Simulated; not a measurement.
**Run report: Mo3N4, single-point calculation**

Mo3N4 (7 atoms in the cell), computed with DFT PBEsol, scalar-relativistic, plane waves, PAW, no spin polarisation.

Figures and captions count atoms from 1; the log counts them from 0 in places.

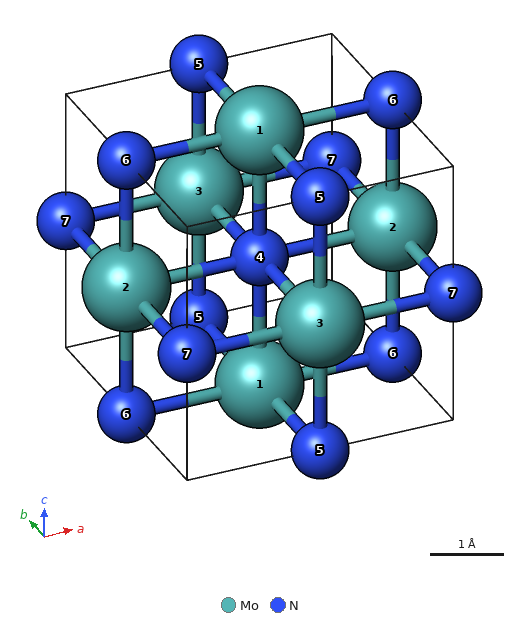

**Figure 1.** The structure (ball-and-stick view of the cell of the calculation, seen at an oblique angle; atoms are numbered from 1 in the order of the input). An atom can appear more than once, as a periodic image.

### Summary

```json
{"quantity": "outcome", "value": "converged"}
{"quantity": "space group (tolerance 0.01 Å)", "value": "Pm-3m (221)"}
{"quantity": "electrons treated", "value": "62"}
{"quantity": "free energy", "value": "−16207.3290 eV"}
{"quantity": "Fermi energy", "value": "20.651 eV"}
{"quantity": "gap on the k-point mesh", "value": "none (metallic)"}
{"quantity": "pressure", "value": "47.45 GPa"}
{"quantity": "largest force (length of the vector)", "value": "under 0.001 eV/Å"}
{"quantity": "hardware", "value": "4 threads of Oxide Virtual Turin-like (Zen 5), 32 GiB of memory available, shared host"}
{"quantity": "wall time", "value": "0.84 s (CPU time 1.9 s)"}
{"quantity": "peak memory", "value": "0.39 GiB"}
```

### Remarks

The cell is under a pressure of 47 GPa at this level, so it is not at its equilibrium volume.

### Input file
```yaml
crystal:
  lattice:
    - [4.0192176623, 0.0, 0.0]
    - [0.0, 4.0192176623, 0.0]
    - [0.0, 0.0, 4.0192176623]
  atoms:
    - { symbol: Mo, position: [0.5, 0.5, 0.0] }
    - { symbol: Mo, position: [0.0, 0.5, 0.5] }
    - { symbol: Mo, position: [0.5, 0.0, 0.5] }
    - { symbol: "N", position: [0.5, 0.5, 0.5] }
    - { symbol: "N", position: [0.5, 0.0, 0.0] }
    - { symbol: "N", position: [0.0, 0.5, 0.0] }
    - { symbol: "N", position: [0.0, 0.0, 0.5] }
basis:
  ecutwfc: 420
kpoints:
  mp_grid: { grid: [4, 4, 4] }
hamiltonian:
  xc: pbesol
scf:
  occupations: { method: gaussian, width: 0.1 }
output:
  forces: true
  stress: true
  eigenvalues: true
```

Command:
```bash
dft run input.yaml --threads 4 --pin off --max-ram 12288MiB --backend cpu --events-out ev --progress --plain --runs-dir out
```

### Output
```
Engine: dft, x86_64-unknown-linux-gnu
Pseudopotentials: kind: paw
Pseudopotential: Mo, paw, valence charge 14, recommended cutoff 420 eV (normal), Mo.paw
Pseudopotential: N, paw, valence charge 5, recommended cutoff 420 eV (normal), N.paw
Functional definition: PBEsol
  exchange = pbesol_x
  correlation = pbesol_c
Crystal: 7 atoms, lattice volume = 64.927 Å³
Basis set: ecut = 420 eV, 1309 PW (Γ), exchange–correlation on 54×54×54 points (8 copies of the dense FFT grid, shifted against one another)
Bands: 38, of which v1, the nominal top of the filled ones, is band 31 counted from 1 (30 counted from 0)
Symmetry: 48 space group operations
Space group: Pm-3m (ITA 221), of the structure as read, at distance tolerance 4.0e-5 Å
k-points: 10 of 64
Non-local potential: Mo, projectors of the file, l = 0: 3, l = 1: 2, l = 2: 2, l = 3: 1
Non-local potential: N, projectors of the file, l = 0: 2, l = 1: 2, l = 2: 1
PAW form: soft (Blöchl's): semilocal exchange-correlation on the pseudo side does not see the compensation charge
PAW frozen core: Mo, regenerated for the run's functional, and the local potential with it (the file was generated under x = pbe(κ = 0.804, μ = 0.2195149727645171), c = pbe(β = 0.06672455060314922))
PAW frozen core: N, regenerated for the run's functional, and the local potential with it (the file was generated under x = pbe(κ = 0.804, μ = 0.2195149727645171), c = pbe(β = 0.06672455060314922))
PAW one-centre angular grid: Mo, 590 points (default); XC on 64 Gauss nodes
PAW one-centre angular grid: N, 110 points (default); XC on 64 Gauss nodes
Initial density: superposition of atomic densities (neutral atoms: chi_scale 0, normalization atom), corrected by the library's trained network
Initial wavefunctions: pseudopotential atomic-orbital guess
Functional: x = pbesol(κ = 0.804, μ = 0.12345679012345678), c = pbesol(β = 0.046)
SCF iter   1: F=—  HF=-16207.413953 eV  |F-HF|=—  |Δ(HF+E_count)|=         —  Δρ=2.44e-2  dr2=4.41e-1  ethr=1.77e-3  ⟨swp⟩=6.7  Hψ=1560  notcnv=0
preconditioner: auto → LDOS  [insulator: Δε(μ)=0.185 eV  Ē_g=9.217 eV  σ=0.100 eV  W_gap=0.64  n_scr=18 (ndim 8)  ℏωp=28.4 eV  f_vac=0.014  D(μ)=3.18/eV (n_scr^D=26)  ε∞_Penn≈10.5  β→1.0]
SCF iter   2: F=—  HF=-16207.395716 eV  |F-HF|=—  |Δ(HF+E_count)|=   1.82e-2  Δρ=2.27e-2  dr2=3.34e-1  ethr=7.11e-4  ⟨swp⟩=2.6  Hψ=708  notcnv=0  defer=10
SCF iter   3: F=—  HF=-16207.329039 eV  |F-HF|=—  |Δ(HF+E_count)|=   6.67e-2  Δρ=1.15e-3  dr2=8.50e-4  ethr=5.39e-4  ⟨swp⟩=2.0  Hψ=603  notcnv=0  defer=10
SCF iter   4: F=—  HF=-16207.328952 eV  |F-HF|=—  |Δ(HF+E_count)|=   8.63e-5  Δρ=1.57e-4  dr2=9.23e-6  ethr=1.37e-6  ⟨swp⟩=2.0  Hψ=599  notcnv=0  defer=6
SCF iter   5: F=—  HF=-16207.328999 eV  |F-HF|=—  |Δ(HF+E_count)|=   4.64e-5  Δρ=2.56e-5  dr2=2.10e-7  ethr=1.49e-8  ⟨swp⟩=2.1  Hψ=665  notcnv=0  defer=6
SCF iter   6: F=-16207.328999 eV  HF=-16207.328999 eV  |F-HF|=1.19e-9  |Δ(HF+E_count)|=   2.78e-8  Δρ=4.82e-6  dr2=6.14e-9  ethr=1.61e-10  ⟨swp⟩=12.0  Hψ=1694  notcnv=0
SCF 1 converged in 6 iterations: F = -16207.328999 eV  dr2 = 6.14e-9
  greatest PAW one-centre occupation: 0.999 electrons in one spin orbital (limit 2), on the Mo atom at site 0 (counted from 0), in its partial waves of l = 0
```

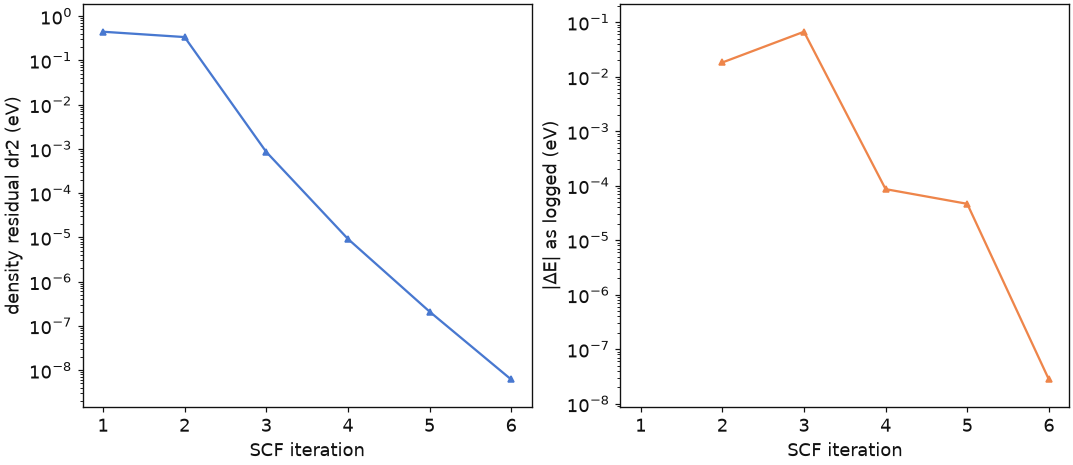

**Figure 2.** Convergence of the self-consistent field: density residual dr2 and size of the energy change against the SCF iteration. The residual falls at every step.

```
SCF converged after 6 iterations
Free energy (F): -16207.328999 eV
Harris-Foulkes:  -16207.328999 eV  (|F-HF|=1.19e-9)
Internal energy: -16207.309175 eV  (E = F + TS)
E sigma→0 (E₀):  -16207.319087 eV
Entropy (-TS):   -0.019823 eV (-2.832 meV/atom)
Fermi energy:    20.650501 eV
--- Per-component energies (eV) ---
  E_band       = -54.375416
  E_kinetic    = 1880.436656
  E_local      = -3226.536399  (includes V_loc(G=0)·N_el)
  E_nonlocal   = 617.923889
  E_hartree    = 1095.220040
  E_xc         = -795.263880
  E_vxc        = -1002.830947  (∫ρ·V_xc dr)
  E_paw        = -9922.923735  (= ΣΔE_a)
  E_vpaw       = -513.812844  (= ΣTr[D̂ρ^β])
  E_aug_tail   = 0.000521  (compensation charges beyond the density's cutoff)
  E_ewald      = -5856.906561
  E_core_change = 0.740293  (= ΣΔE_core)
  E_smearing   = -0.019823  (= −TS)
  E_closure    = 0.000000  (closes the sum)
  Σ components = -16207.328999   (vs F -16207.328999, Δ=0.00e0)
--- Forces (eV/Å), atoms counted from 1 ---
  atom   1  Mo     0.00000000    -0.00000000     0.00000000
  atom   2  Mo     0.00000000    -0.00000000     0.00000000
  atom   3  Mo     0.00000000    -0.00000000     0.00000000
  atom   4  N      0.00000000     0.00000000     0.00000000
  atom   5  N      0.00000000    -0.00000000     0.00000000
  atom   6  N      0.00000000    -0.00000000     0.00000000
  atom   7  N      0.00000000    -0.00000000     0.00000000
  max |Σ_I F_I| component: 5.93e-29 eV/Å
--- Stress (GPa, compression-positive) ---
       47.453970       0.000000       0.000000
        0.000000      47.453970       0.000000
        0.000000       0.000000      47.453970
  P = ⅓ Tr σ = 47.4540 GPa (474.540 kbar)
--- Band table (eV; the first three rows and the last of 10) ---
  k-point 0: bands = ["-41.9790", "-41.7257", "-41.7257", "-16.7177", "-16.7177", "-16.7177", "-15.9596", "-15.9596", "-15.9596", "-15.7217", "-15.7217", "-15.7217", "1.1880", "3.0740", "4.1464", "4.1464", "14.5616", "14.5616", "14.5616", "14.6603", "14.6603", "14.6603", "16.4127", "16.4127", "16.4127", "17.4826", "17.4826", "17.4826", "18.4956", "18.4956", "18.4956", "19.4200", "19.4200", "19.4200", "19.9565", "19.9565", "21.5832", "22.9329"]
  k-point 1: bands = ["-41.9470", "-41.7582", "-41.7254", "-16.6474", "-16.6474", "-16.6113", "-15.9890", "-15.9890", "-15.9823", "-15.8942", "-15.7686", "-15.7686", "1.6960", "3.4814", "4.2543", "4.6679", "12.9804", "14.0381", "14.0381", "14.1512", "14.3684", "14.3684", "14.8385", "15.0796", "16.8826", "16.8826", "17.4135", "17.4777", "17.4777", "18.2794", "18.2794", "19.0006", "20.1258", "21.1325", "21.1325", "22.6126", "22.6126", "22.6892"]
  k-point 2: bands = ["-41.8951", "-41.8104", "-41.7251", "-16.5587", "-16.5587", "-16.3949", "-16.1756", "-16.0459", "-16.0459", "-16.0048", "-15.8065", "-15.8065", "2.2941", "3.8078", "4.5496", "5.3099", "11.4480", "12.5507", "13.3186", "13.8103", "13.8103", "14.0380", "14.0380", "15.0484", "16.6154", "16.6154", "17.0051", "17.2402", "17.2402", "18.5670", "20.2324", "20.5746", "20.5746", "20.8085", "20.8085", "22.5447", "22.5447", "22.8900"]
  k-point 9: bands = ["-41.8086", "-41.8086", "-41.8086", "-17.3814", "-16.5628", "-16.5628", "-16.5628", "-15.8379", "-15.8379", "-15.5736", "-15.5736", "-15.5736", "4.6312", "6.2553", "6.2553", "6.2553", "9.9587", "9.9587", "9.9587", "11.1561", "12.2790", "12.2790", "12.2790", "12.7188", "12.7188", "12.7188", "17.5564", "17.5564", "21.4246", "21.4246", "21.4246", "22.4692", "22.4692", "22.4692", "23.1602", "23.1602", "23.4092", "27.2757"]
```

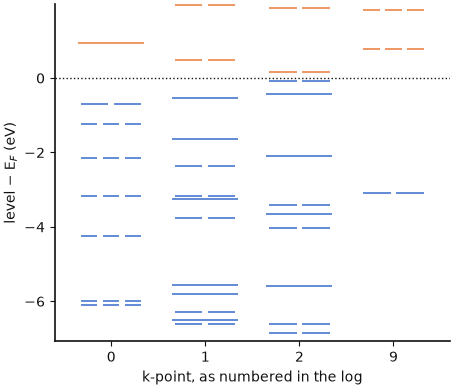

**Figure 3.** Kohn–Sham levels near the Fermi level (dotted) at the few k-points that the log prints; levels within 0.02 eV of each other stand side by side. The system is metallic on the full mesh.
